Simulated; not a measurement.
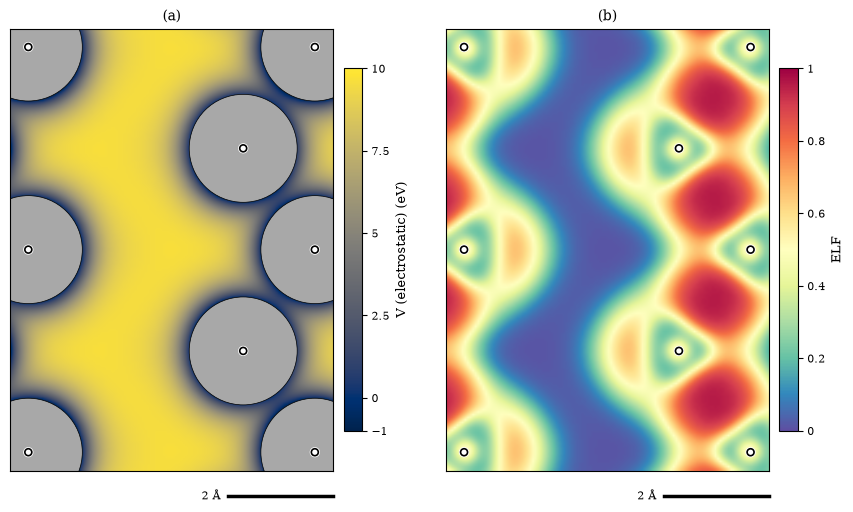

Si. (a) electrostatic potential energy of an electron; (b) electron localisation function on the (011) plane of the conventional cell. Circles mark the nuclei in the plane (Si). Grey discs cover the atomic cores in the potential map.

Space group Fd-3m; a generated structure, not necessarily the stable one.

The calculation used DFT PBE, scalar-relativistic, plane waves, PAW.

In a PAW calculation such maps are meaningful between the atoms, not at the nuclei.

Input

```
crystal:
  lattice:
    - [0.0, 2.715, 2.715]
    - [2.715, 0.0, 2.715]
    - [2.715, 2.715, 0.0]
  atoms:
    - { symbol: Si, position: [0.0, 0.0, 0.0] }
    - { symbol: Si, position: [0.25, 0.25, 0.25] }
scf:
  occupations: { method: gaussian, width: 0.01 }
output:
  forces: true
  stress: true
  eigenvalues: true
  write_density: true
  write_potential: true
  elf: true
  volumetric_format: npy
hamiltonian:
  xc: pbe
kpoints:
  mp_grid: { grid: [10, 10, 10] }
relax:
  f_tol: 0.005
  cell: { stress_tol: 0.02 }
```

Command:

```sh
dft run input.yaml --threads 4 --pin off --max-ram 14336MiB --backend cpu --events-out ev --progress --plain --runs-dir out
```

Below, planes, directions and counts refer to the conventional cell (a = 5.47 Å, b = 5.47 Å, c = 5.47 Å, α = 90.00°, β = 90.00°, γ = 90.00°).

The fields are those of the relaxed geometry.

> Describe what can be read from this map.

- The plane passes through Si nuclei.
- Si–Si (2.37 Å): the ELF peaks at about 0.95 between the atoms: localised, covalent bonding.
- Outside the cores the potential energy rises away from the atoms and is highest about 2.4 Å from the nearest atoms; its zero is arbitrary.

> Does the calculation make it a metal, or give it a gap?

It is gapped, with a Kohn–Sham gap of 0.62 eV on the k-point mesh, an upper bound to the gap of this method.

The PBE cell relaxation behind this (2 atoms in its input) took 1.1 s of wall time on 4 threads of Intel Xeon 6975P-C (Granite Rapids), with a peak memory of 0.37 GiB. The host was shared with other jobs. The program was a development build.
